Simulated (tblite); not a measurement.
**C4H10O2SSi: frequency calculation**

System: C4H10O2SSi.
Method: GFN2-xTB harmonic vibrations, gas phase (tblite 0.8.0).

It belongs to a series of runs on one base structure; here: H on C replaced by SO2CH3.

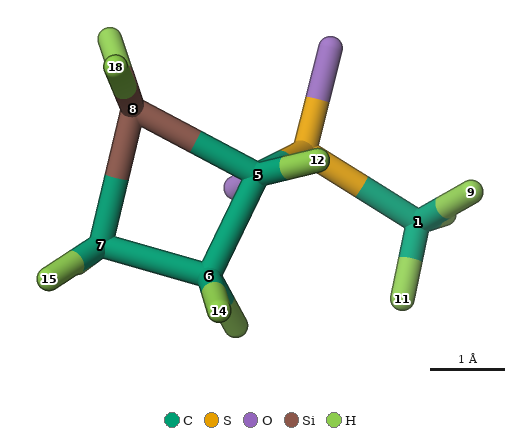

Figure 1. The input geometry (stick view, seen at a tilt; atoms are numbered from 1 in the order of the input). Bond lengths as drawn: C–C 1.53 to 1.54 Å, C–H 1.08 to 1.09 Å, C–S 1.79 to 1.83 Å, C–Si 1.92 Å, H–Si 1.45 to 1.47 Å and O–S 1.44 Å.

### The input
```
{"job": {"kind": "ir", "xc": "GFN2-xTB", "basis": "xTB"}, "charge": 0, "multiplicity": 1}
C     -2.475539    -0.785407     0.024610
S     -1.127632     0.191572     0.776031
O     -1.698348     1.429818     1.240604
O     -0.470205    -0.635176     1.754246
C      0.015408     0.564500    -0.543995
C      0.869897    -0.657864    -0.872144
C      2.117236    -0.332385    -0.022945
Si     1.480086     1.441684     0.325320
H     -3.001922    -0.147680    -0.673079
H     -3.133170    -1.096388     0.826132
H     -2.048362    -1.647414    -0.470401
H     -0.573717     1.001686    -1.341697
H      0.393805    -1.593191    -0.577624
H      1.103559    -0.703462    -1.935433
H      3.057220    -0.459748    -0.554936
H      2.152993    -0.949709     0.871891
H      1.310593     1.884947     1.698608
H      2.019337     2.500533    -0.536845
```

The first line tells a small driver script what to run in tblite; the rest is the geometry in Å.

Launched with:
```bash
OMP_NUM_THREADS=1 python <driver script> task.json out
```

### Output
```
mode    cm-1     km/mol
  1      52.6      3.60
  2      77.0      0.94
  3      99.9      0.39
  4     116.1     11.24
  5     195.0      1.72
  6     216.1      1.35
  7     285.1      1.44
  8     342.2      6.00
  9     400.0     12.53
 10     413.5     80.29
 11     454.7     50.17
 12     489.9      8.64
 13     553.1     36.88
 14     599.4    114.68
 15     659.2     87.17
 16     693.0     70.66
 17     698.7     67.12
 18     725.0    288.10
 19     768.3    178.05
 20     811.1     39.84
 21     841.0    103.18
 22     845.2     11.21
 23     901.9     62.13
 24     989.0     21.59
 25    1026.6     39.14
 26    1044.1      3.55
 27    1085.9      2.65
 28    1110.6    295.66
 29    1175.9     10.38
 30    1187.8      2.81
 31    1215.3     12.07
 32    1242.0    474.40
 33    1263.7     27.56
 34    1279.8     13.44
 35    1425.5      3.60
 36    1439.8      9.59
 37    1444.0      3.98
 38    1471.6      1.66
 39    2233.7    355.35
 40    2366.0    238.41
 41    2982.9     18.46
 42    2995.9     24.16
 43    3012.1     33.73
 44    3017.3     42.28
 45    3021.6      8.75
 46    3066.0      1.61
 47    3082.9      3.48
 48    3086.7      9.03
```

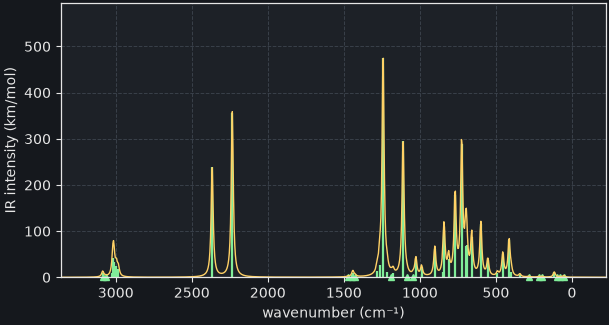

Figure 2. Harmonic infrared spectrum, unscaled: sticks (degenerate modes added up, dark ones marked on the axis) with a Lorentzian envelope of 16 cm⁻¹ full width, scaled to the tallest stick. 48 modes from 53 to 3087 cm⁻¹, none imaginary. The strongest line is at 1242 cm⁻¹ (474 km/mol).

### Results in brief

```json
{"quantity": "outcome", "value": "converged"}
{"quantity": "total energy", "value": "−727.4130 eV"}
{"quantity": "zero-point energy", "value": "83.6360 kcal/mol"}
{"quantity": "hardware", "value": "1 CPU thread, shared host"}
{"quantity": "wall time", "value": "1.3 s"}
{"quantity": "peak memory", "value": "0.18 GiB"}
```

Hardware: one thread of Arm Neoverse N1. The machine was shared with other jobs.
